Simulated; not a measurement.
# RhN (zincblende): response to moved atoms and strain, part 2 of 2

Aim: move atoms of RhN (zincblende) or strain its cell, and read the forces, the stress and the rise in energy. This structure was made by substitution into a known type, so it needn't be the compound's stable form.

DFT PBE, scalar-relativistic, plane waves, PAW.

## Step 5: Strain e6 = -0.01, atoms carried along

input.yaml reads:

```yaml
crystal:
  lattice:
    - [-0.0114979912, 2.2995982485, 2.2995982485]
    - [2.2995982485, -0.0114979912, 2.2995982485]
    - [2.2881002573, 2.2881002573, 0.0]
  atoms:
    - { symbol: Rh, position: [0.0, 0.0, 0.0] }
    - { symbol: "N", position: [0.25, 0.25, 0.25] }
basis:
  ecutwfc: 420
  ecutrho_ratio: 4
kpoints:
  mp_grid: { grid: [12, 12, 12] }
hamiltonian:
  xc: pbe
scf:
  occupations: { method: gaussian, width: 0.05 }
output:
  forces: true
  stress: true
  eigenvalues: true
```

On the command line:

```
dft run input.yaml --threads 2 --pin off --max-ram 2662MiB --backend cpu --events-out ev --progress --plain --runs-dir out
```

Output, shortened:

```text
Warning: RAYON_NUM_THREADS=2 ignored (pool sized by the plan → 2); use --threads N
[...]
Pseudopotentials: kind: paw
Pseudopotential: Rh, paw, valence charge 17, recommended cutoff 420 eV (normal), Rh.paw
Pseudopotential: N, paw, valence charge 5, recommended cutoff 420 eV (normal), N.paw
Functional definition: PBE
[...]
Crystal: 2 atoms, lattice volume = 24.321 Å³
Basis set: ecut = 420 eV, 503 PW (Γ), exchange–correlation on 48×48×48 points (8 copies of the dense FFT grid, shifted against one another)
Bands: 15, of which v1, the nominal top of the filled ones, is band 11 counted from 1 (10 counted from 0)
Symmetry: 4 space group operations
Space group: Imm2 (ITA 44), of the structure as read, at distance tolerance 2.9e-5 Å
k-points: 280 of 1728 (time reversal used)
[...]
SCF iter   1: F=—  HF=-6785.899922 eV  |F-HF|=—  |Δ(HF+E_count)|=         —  Δρ=8.25e-3  dr2=3.24e-3  ethr=1.77e-3  ⟨swp⟩=5.9  Hψ=21204  notcnv=0
[...]
SCF iter   6: F=-6785.902134 eV  HF=-6785.902134 eV  |F-HF|=1.70e-9  |Δ(HF+E_count)|=   3.73e-7  Δρ=5.70e-6  dr2=4.01e-9  ethr=4.55e-10  ⟨swp⟩=5.7  Hψ=18033  notcnv=0
[...]
SCF converged after 6 iterations
Free energy (F): -6785.902134 eV
[...]
E sigma→0 (E₀):  -6785.901199 eV
Entropy (-TS):   -0.001870 eV (-0.935 meV/atom)
Fermi energy:    15.521873 eV
[...]
--- Forces (eV/Å), atoms counted from 1 ---
  atom   1  Rh     0.00000000     0.00000000    -0.08259157
  atom   2  N     -0.00000000    -0.00000000     0.08261564
[...]
--- Stress (GPa, compression-positive) ---
       -0.005278       0.620479       0.000000
        0.620479      -0.005278      -0.000000
        0.000000      -0.000000       0.060457
  P = ⅓ Tr σ = 0.0166 GPa (0.166 kbar)
--- Band table (eV; the first three rows and the last of 280) ---
  k-point 0: bands = ["-64.0490", "-31.9261", "-31.9143", "-31.9026", "-1.2117", "8.4032", "8.4045", "8.4077", "12.8206", "12.8208", "16.7452", "18.7241", "18.7470", "18.7726", "29.5361"]
[...]
```

It took 4.6 s on 2 threads of Arm Neoverse V1, shared host; peak memory 0.39 GiB.

Read off: volume 12.160 Å³/atom, pressure 0.02 GPa, metallic.

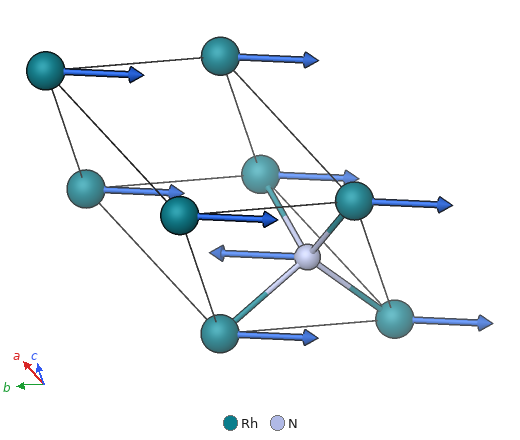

Forces on the atoms; the longest arrow is 0.08 eV/Å.

## Step 6: All atoms moved at random (σ = 0.15 Å), cell strained at random (1 %)

input.yaml reads:

```yaml
crystal:
  lattice:
    - [0.002000649, 2.2926936217, 2.3200420347]
    - [2.3168547167, 0.0152110397, 2.306831644]
    - [2.3163165143, 2.2789450285, 0.0157492422]
  atoms:
    - { symbol: Rh, position: [0.0088741107, -0.0495872974, 0.032585341] }
    - { symbol: "N", position: [0.2411258893, 0.2995872974, 0.217414659] }
basis:
  ecutwfc: 420
  ecutrho_ratio: 4
kpoints:
  mp_grid: { grid: [12, 12, 12] }
hamiltonian:
  xc: pbe
scf:
  occupations: { method: gaussian, width: 0.05 }
output:
  forces: true
  stress: true
  eigenvalues: true
```

On the command line:

```
dft run input.yaml --threads 2 --pin off --max-ram 2662MiB --backend cpu --events-out ev --progress --plain --runs-dir out
```

Output, shortened:

```text
Warning: RAYON_NUM_THREADS=2 ignored (pool sized by the plan → 2); use --threads N
[...]
Pseudopotentials: kind: paw
Pseudopotential: Rh, paw, valence charge 17, recommended cutoff 420 eV (normal), Rh.paw
Pseudopotential: N, paw, valence charge 5, recommended cutoff 420 eV (normal), N.paw
Functional definition: PBE
[...]
Crystal: 2 atoms, lattice volume = 24.325 Å³
Basis set: ecut = 420 eV, 501 PW (Γ), exchange–correlation on 48×48×48 points (8 copies of the dense FFT grid, shifted against one another)
Bands: 15, of which v1, the nominal top of the filled ones, is band 11 counted from 1 (10 counted from 0)
Symmetry: 1 space group operations
Space group: P1 (ITA 1), of the structure as read, at distance tolerance 2.9e-5 Å
k-points: 868 of 1728 (time reversal used)
[...]
SCF iter   1: F=—  HF=-6785.332619 eV  |F-HF|=—  |Δ(HF+E_count)|=         —  Δρ=1.17e-2  dr2=8.12e-3  ethr=1.77e-3  ⟨swp⟩=6.1  Hψ=68483  notcnv=0
[...]
SCF iter   6: F=-6785.332998 eV  HF=-6785.332998 eV  |F-HF|=4.40e-8  |Δ(HF+E_count)|=   1.74e-8  Δρ=2.44e-5  dr2=9.11e-8  ethr=4.55e-10  ⟨swp⟩=3.7  Hψ=56132  notcnv=0
[...]
SCF converged after 6 iterations
Free energy (F): -6785.332998 eV
[...]
E sigma→0 (E₀):  -6785.332123 eV
Entropy (-TS):   -0.001750 eV (-0.875 meV/atom)
Fermi energy:    15.524678 eV
[...]
--- Forces (eV/Å), atoms counted from 1 ---
  atom   1  Rh     2.19082005    -2.79546677     2.80649513
  atom   2  N     -2.19081190     2.79543757    -2.80646688
[...]
--- Stress (GPa, compression-positive) ---
       15.769022     -14.980824      15.068781
      -14.980883      12.812874     -10.774685
       15.068848     -10.774697      12.682605
  P = ⅓ Tr σ = 13.7548 GPa (137.548 kbar)
--- Band table (eV; the first three rows and the last of 868) ---
  k-point 0: bands = ["-64.0267", "-32.4534", "-31.7045", "-31.6139", "-1.4038", "7.6200", "8.3095", "8.8784", "12.7965", "12.9589", "16.3398", "17.9256", "18.8083", "20.5245", "29.5518"]
[...]
```

Wall time 13 s (2 threads of Arm Neoverse V1, shared host); peak memory 0.62 GiB.

In short: volume 12.162 Å³/atom, pressure 13.75 GPa, metallic.

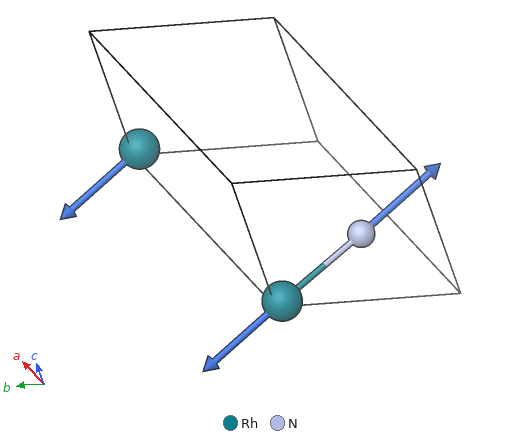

Forces on the atoms; the longest arrow is 4.53 eV/Å.

## Step 7: All atoms moved at random (σ = 0.03 Å), cell strained at random (1 %)

input.yaml reads:

```yaml
crystal:
  lattice:
    - [-0.0038483908, 2.2725774048, 2.3013451632]
    - [2.2827605777, -0.0200328447, 2.3175296171]
    - [2.2547460049, 2.260747286, 0.0079817281]
  atoms:
    - { symbol: Rh, position: [-0.0109230702, 0.0050676334, -0.0058186947] }
    - { symbol: "N", position: [0.2609230702, 0.2449323666, 0.2558186947] }
basis:
  ecutwfc: 420
  ecutrho_ratio: 4
kpoints:
  mp_grid: { grid: [12, 12, 12] }
hamiltonian:
  xc: pbe
scf:
  occupations: { method: gaussian, width: 0.05 }
output:
  forces: true
  stress: true
  eigenvalues: true
```

On the command line:

```
dft run input.yaml --threads 2 --pin off --max-ram 2662MiB --backend cpu --events-out ev --progress --plain --runs-dir out
```

Output, shortened:

```text
Warning: RAYON_NUM_THREADS=2 ignored (pool sized by the plan → 2); use --threads N
[...]
Pseudopotentials: kind: paw
Pseudopotential: Rh, paw, valence charge 17, recommended cutoff 420 eV (normal), Rh.paw
Pseudopotential: N, paw, valence charge 5, recommended cutoff 420 eV (normal), N.paw
Functional definition: PBE
[...]
Crystal: 2 atoms, lattice volume = 23.835 Å³
Basis set: ecut = 420 eV, 475 PW (Γ), exchange–correlation on 48×48×48 points (8 copies of the dense FFT grid, shifted against one another)
Bands: 15, of which v1, the nominal top of the filled ones, is band 11 counted from 1 (10 counted from 0)
Symmetry: 1 space group operations
Space group: P1 (ITA 1), of the structure as read, at distance tolerance 2.9e-5 Å
k-points: 868 of 1728 (time reversal used)
[...]
SCF iter   1: F=—  HF=-6785.845245 eV  |F-HF|=—  |Δ(HF+E_count)|=         —  Δρ=8.24e-3  dr2=2.89e-3  ethr=1.77e-3  ⟨swp⟩=6.0  Hψ=66191  notcnv=0
[...]
SCF iter   6: F=-6785.847604 eV  HF=-6785.847604 eV  |F-HF|=8.40e-9  |Δ(HF+E_count)|=   1.48e-7  Δρ=7.05e-6  dr2=5.78e-9  ethr=4.55e-10  ⟨swp⟩=5.6  Hψ=53097  notcnv=0
[...]
SCF converged after 6 iterations
Free energy (F): -6785.847604 eV
[...]
E sigma→0 (E₀):  -6785.846910 eV
Entropy (-TS):   -0.001387 eV (-0.694 meV/atom)
Fermi energy:    16.008600 eV
[...]
--- Forces (eV/Å), atoms counted from 1 ---
  atom   1  Rh    -0.00677779     1.12671169     0.19793949
  atom   2  N      0.00677559    -1.12671499    -0.19793938
[...]
--- Stress (GPa, compression-positive) ---
        6.213661      -0.616024      -5.715636
       -0.616024       5.945553       0.216250
       -5.715636       0.216252       5.797670
  P = ⅓ Tr σ = 5.9856 GPa (59.856 kbar)
--- Band table (eV; the first three rows and the last of 868) ---
  k-point 0: bands = ["-63.6586", "-31.6461", "-31.5138", "-31.4222", "-0.9512", "8.4422", "8.6420", "8.9240", "13.1450", "13.2633", "17.1338", "18.8614", "19.4047", "19.6618", "30.0128"]
[...]
```

It took 13 s on 2 threads of Arm Neoverse V1, shared host; peak memory 0.61 GiB.

Read off: volume 11.917 Å³/atom, pressure 5.99 GPa, a metal on this mesh.

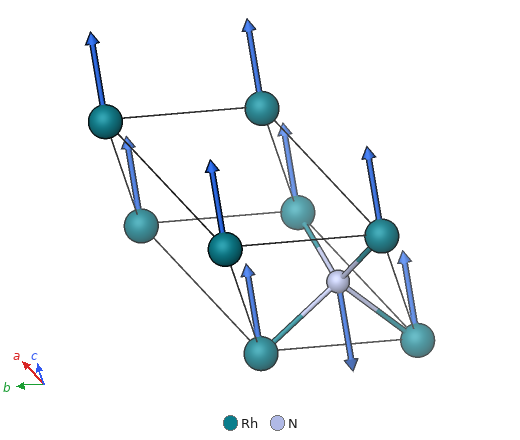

Forces on the atoms; the longest arrow is 1.14 eV/Å.

## Step 8: The distortions side by side

This closing draws on all 2 parts.

| change | change of free energy (meV/atom) | largest force (eV/Å) | largest change of stress (GPa) |
| --- | --- | --- | --- |
| atom 2 (N) moved 0.02 Å along x | 1.11 | 0.213 | 1.10 |
| atom 1 (Rh) moved 0.2 Å along y | 122.57 | 2.340 | 11.49 |
| strain e4 = -0.01, atoms carried along | 0.24 | 0.083 | 0.62 |
| strain e6 = -0.01, atoms carried along | 0.24 | 0.083 | 0.62 |
| all atoms moved at random (σ = 0.15 Å), cell strained at random (1 %) | 284.81 | 4.527 | 15.77 |
| all atoms moved at random (σ = 0.03 Å), cell strained at random (1 %) | 27.51 | 1.144 | 6.22 |

Moving atom 2 by 0.02 Å meets a restoring force of 0.213 eV/Å along the move, a force constant of about 10.7 eV/Å². Moving atom 1 by 0.20 Å meets a restoring force of 2.340 eV/Å along the move, a force constant of about 11.7 eV/Å². The strain e4 = -0.01 changes that stress component by +0.62 GPa (compression positive), a ratio of 62 GPa; that is a secant over a finite strain with the atoms carried along, not the elastic constant. The strain e6 = -0.01 changes that stress component by +0.62 GPa (compression positive), a ratio of 62 GPa; that is a secant over a finite strain with the atoms carried along, not the elastic constant. No change lowers the energy by more than 0.5 meV/atom; other distortions weren't tried.
